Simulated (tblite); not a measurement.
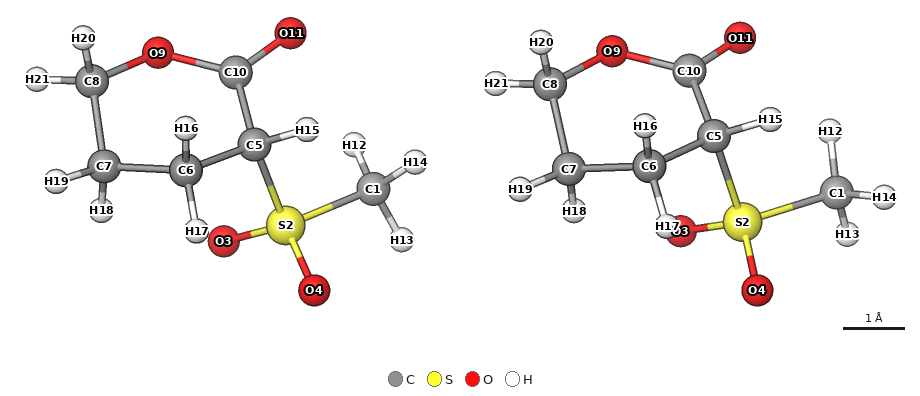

Two geometries of C6H10O4S, drawn at one scale. One is the start of a relaxation, the other its converged end. Style: ball-and-stick. Shown at a tilt.

All numbers below come from tblite 0.8.0, GFN2-xTB geometry optimisation, gas phase. 

Q: Which geometry has the lower energy?

A: The right one is the relaxed one. The energy falls by 0.231 eV in 101 geometry steps. H14 moves most after the best rigid fit: 0.61 Å. By element the largest moves are H 0.61 Å, O 0.32 Å, C 0.14 Å, S 0.08 Å. Among the contacts that change: S2–C5 1.795 → 1.860 Å, O9–C10 1.341 → 1.321 Å, C10–O11 1.227 → 1.208 Å, C1–S2 1.789 → 1.808 Å. Among the angles between lasting bonds that change: C6–C5–H15 108.1° → 113.3°, S2–C5–C10 107.8° → 103.3°, S2–C5–C6 112.1° → 107.7°. Groups turn about C1–S2 by about 25°.
